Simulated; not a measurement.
Run report: ZrS$_{2}$, single-point calculation

The run: single-point calculation of ZrS$_{2}$ (P-3m1, 3 atoms in the cell). Method and program: DFT, PBE, plane waves, PAW, no spin polarisation.

The structure was built on a prototype by a generator; it need not be a known phase. Some settings of this run were made unusual or wrong on purpose.

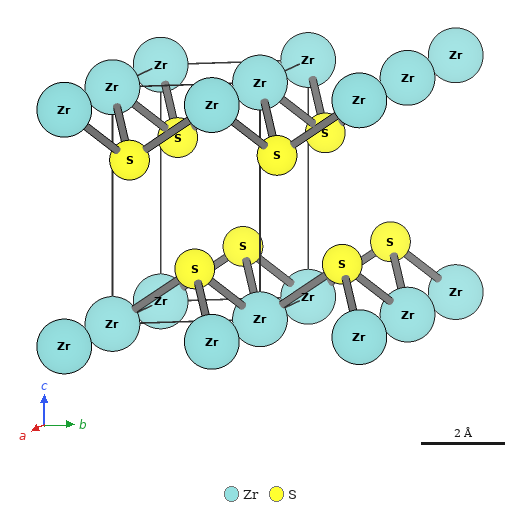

The structure (ball-and-stick view of the cell of the calculation, repeated 2 × 2 × 1, seen slightly off an axis). An atom can appear more than once, as a periodic image.

### Input
```yaml
crystal:
  lattice:
    - [3.643748204025, 1.081796272e-10, 7.39461432701e-20]
    - [-1.821874102106, 3.155578509626, 2.02024620466e-19]
    - [1.192904763963e-19, 4.451981188756e-19, 5.805942315861]
  atoms:
    - { symbol: Zr, position: [1.744784614126e-34, -2.808869538327e-35, -9.877772665773e-20] }
    - { symbol: S, position: [0.3333333333333, 0.6666666666667, 0.2510079411714] }
    - { symbol: S, position: [0.6666666666667, 0.3333333333333, 0.7489920588286] }
basis:
  ecutwfc: 420
  ecutrho_ratio: 4
kpoints:
  mp_grid: { grid: [1, 1, 1] }
hamiltonian:
  xc: pbe
scf:
  occupations: { method: gaussian, width: 0.05 }
  max_iter: 50
output:
  forces: true
  stress: true
```

Command:
```bash
dft run input.yaml --threads 4 --pin off --max-ram 8192MiB --backend cpu --events-out ev --progress --plain --runs-dir out
```

### What the program printed
```
Engine: dft, aarch64-unknown-linux-gnu
Pseudopotentials: kind: paw
Pseudopotential: Zr, paw, valence charge 12, recommended cutoff 420 eV (normal), Zr.paw
Pseudopotential: S, paw, valence charge 6, recommended cutoff 420 eV (normal), S.paw
Functional definition: PBE
  parameter kappa = 0.804
  parameter beta = 0.06672455060314922
  exchange = pbe_x(kappa = kappa, mu = beta*pi^2/3)
  correlation = pbe_c(beta = beta)
Crystal: 3 atoms, lattice volume = 66.757 Å³
Basis set: ecut = 420 eV, 1291 PW (Γ), exchange–correlation on 50×50×80 points (8 copies of the dense FFT grid, shifted against one another)
Bands: 16, of which v1, the nominal top of the filled ones, is band 12 counted from 1 (11 counted from 0)
Symmetry: 12 space group operations
Space group: P-3m1 (ITA 164), of the structure as read, at distance tolerance 4.1e-5 Å
k-points: 1
Non-local potential: Zr, projectors of the file, l = 0: 3, l = 1: 2, l = 2: 2, l = 3: 2
Non-local potential: S, projectors of the file, l = 0: 2, l = 1: 2, l = 2: 2
PAW form: soft (Blöchl's): semilocal exchange-correlation on the pseudo side does not see the compensation charge
PAW one-centre angular grid: Zr, 590 points (default); XC on 64 Gauss nodes
PAW one-centre angular grid: S, 110 points (default); XC on 64 Gauss nodes
Initial density: superposition of atomic densities (neutral atoms: chi_scale 0, normalization atom), corrected by the library's trained network
Initial wavefunctions: pseudopotential atomic-orbital guess
Functional: x = pbe(κ = 0.804, μ = 0.2195149727645171), c = pbe(β = 0.06672455060314922)
SCF iter   1: F=—  HF=-5985.425390 eV  |F-HF|=—  |Δ(HF+E_count)|=         —  Δρ=4.53e-2  dr2=2.16e0  ethr=1.77e-3  ⟨swp⟩=5.0  Hψ=84  notcnv=0
preconditioner: auto → Resta (q_TF=auto, 2.301 Å⁻¹)  ε∞=8.0  [insulator: Δε(μ)=1.482 eV  Ē_g=6.854 eV  σ=0.050 eV  W_gap=1.00  n_scr=22 (ndim 8)  ℏωp=18.2 eV  f_vac=0.013  D(μ)=0.00/eV (n_scr^D=0)  ε∞_Penn≈8.0]
SCF iter   2: F=—  HF=-5984.948856 eV  |F-HF|=—  |Δ(HF+E_count)|=   4.77e-1  Δρ=2.49e-2  dr2=6.98e-1  ethr=1.77e-3  ⟨swp⟩=2.0  Hψ=35  notcnv=0
SCF iter   3: F=—  HF=-5984.865813 eV  |F-HF|=—  |Δ(HF+E_count)|=   8.30e-2  Δρ=6.16e-3  dr2=3.16e-2  ethr=1.77e-3  ⟨swp⟩=2.0  Hψ=28  notcnv=0
SCF iter   4: F=—  HF=-5984.878443 eV  |F-HF|=—  |Δ(HF+E_count)|=   1.26e-2  Δρ=1.72e-3  dr2=2.52e-3  ethr=1.32e-4  ⟨swp⟩=2.0  Hψ=28  notcnv=0
SCF iter   5: F=—  HF=-5984.880942 eV  |F-HF|=—  |Δ(HF+E_count)|=   2.50e-3  Δρ=4.25e-4  dr2=1.07e-4  ethr=1.05e-5  ⟨swp⟩=2.0  Hψ=24  notcnv=0
SCF iter   6: F=—  HF=-5984.881205 eV  |F-HF|=—  |Δ(HF+E_count)|=   2.63e-4  Δρ=6.88e-5  dr2=3.24e-6  ethr=4.47e-7  ⟨swp⟩=2.0  Hψ=24  notcnv=0
SCF iter   7: F=—  HF=-5984.881184 eV  |F-HF|=—  |Δ(HF+E_count)|=   2.09e-5  Δρ=1.44e-5  dr2=1.95e-7  ethr=1.35e-8  ⟨swp⟩=2.0  Hψ=27  notcnv=0
SCF iter   8: F=-5984.881184 eV  HF=-5984.881184 eV  |F-HF|=2.35e-8  |Δ(HF+E_count)|=   5.49e-7  Δρ=3.41e-6  dr2=1.49e-8  ethr=4.17e-10  ⟨swp⟩=5.0  Hψ=57  notcnv=0
SCF 1 converged in 8 iterations: F = -5984.881184 eV  dr2 = 1.49e-8
  greatest PAW one-centre occupation: 0.996 electrons in one spin orbital (limit 2), on the Zr atom at site 0 (counted from 0), in its partial waves of l = 0
SCF converged after 8 iterations
Free energy (F): -5984.881184 eV
Harris-Foulkes:  -5984.881184 eV  (|F-HF|=2.35e-8)
Internal energy: -5984.881184 eV  (E = F + TS)
E sigma→0 (E₀):  -5984.881184 eV
Fermi energy:    8.899191 eV
--- Per-component energies (eV) ---
  E_band       = -137.085735
  E_kinetic    = 568.234549
  E_local      = -1284.029260  (includes V_loc(G=0)·N_el)
  E_nonlocal   = 132.715160
  E_hartree    = 453.997623
  E_xc         = -361.839331
  E_vxc        = -373.264094  (∫ρ·V_xc dr)
  E_paw        = -4153.934699  (= ΣΔE_a)
  E_vpaw       = -88.735703  (= ΣTr[D̂ρ^β])
  E_aug_tail   = 0.000027  (compensation charges beyond the density's cutoff)
  E_ewald      = -1340.025253
  E_smearing   = -0.000000  (= −TS)
  E_closure    = 0.000000  (closes the sum)
  Σ components = -5984.881184   (vs F -5984.881184, Δ=0.00e0)
--- Forces (eV/Å), atoms counted from 1 ---
  atom   1  Zr     0.00000000    -0.00000000     0.00000000
  atom   2  S     -0.00000000    -0.00000000    -4.93614533
  atom   3  S      0.00000000     0.00000000     4.93614533
  max |Σ_I F_I| component: 1.38e-25 eV/Å
--- Stress (GPa, compression-positive) ---
       35.328813      -0.000000      -0.000000
       -0.000000      35.328813      -0.000000
       -0.000000      -0.000000      -2.883266
  P = ⅓ Tr σ = 22.5915 GPa (225.915 kbar)
```

### Outcome

```csv
quantity,value
outcome,converged
space group (tolerance 0.01 Å),P-3m1 (164)
electrons treated,24
free energy,−5984.8812 eV
Fermi energy,8.899 eV
pressure,22.59 GPa
largest force (length of the vector),4.936 eV/Å
hardware,"4 threads of Arm Neoverse V1, 24 GiB of memory available, shared host"
peak memory,0.28 GiB
```

### What went wrong

This input holds a deliberate fault: one k-point for a small cell (`kpoints.mp_grid.grid`). One point cannot sample the zone of a small cell. The program still converged, but the numbers can't be taken as results for the intended system.

Timing: the run behind this (3 atoms in its input) took 0.3 s (wall time) on 4 threads of Arm Neoverse V1. The machine was shared, and the program was a development build.
